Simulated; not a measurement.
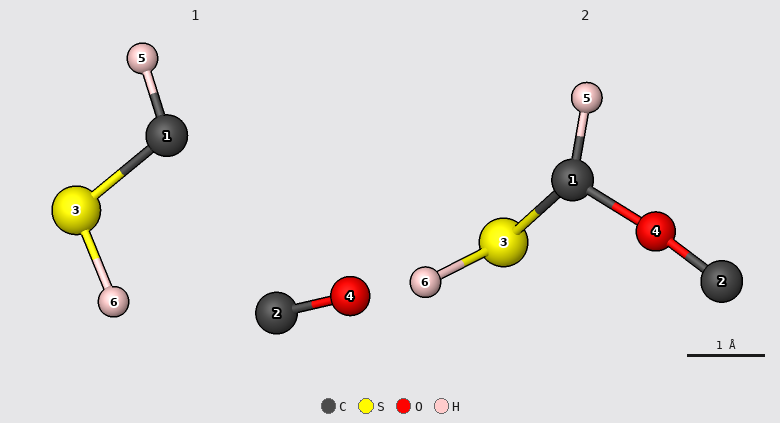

Two geometries of C2H2OS, drawn at one scale. One is the start of a relaxation, the other its converged end. A ball-and-stick model, seen at a tilt.

The calculation used RKS PBE0-D4/def2-TZVP. (force threshold 0.005 eV/Å; at most 200 steps)

**Which of the two is the end point?**

Structure 1 is the relaxed one. Over 74 accepted moves (96 points after the start) the energy falls by 41.0 kcal/mol. The largest force component goes from 2.1 to 0.00067 eV/Å. The line search rejected the trial steps at points 12, 16, 18, 20, 25, 31, 36, 38 and more of the run, counted from 0. The forces were under the threshold at step 49 (counted from 0), but the run went on from there. The atom that moves furthest after the best rigid fit is O4 (1.61 Å). Largest moves by element: O 1.61 Å, H 1.09 Å, C 0.86 Å, S 0.74 Å. Among the contacts that change: C1–O4 1.386 → 3.586 Å, C1–S3 1.725 → 1.637 Å, C2–O4 1.192 → 1.124 Å, S3–H6 1.379 → 1.361 Å. Bonds break: C1–O4 (1.39 → 3.59 Å). Bond angles that change, for instance: S3–C1–H5 125.4° → 104.3°. Among other motions, groups turn about C1–S3 by about 60°. The run took 3.8 min on 2 threads of Arm Neoverse V1, with other jobs on the host.
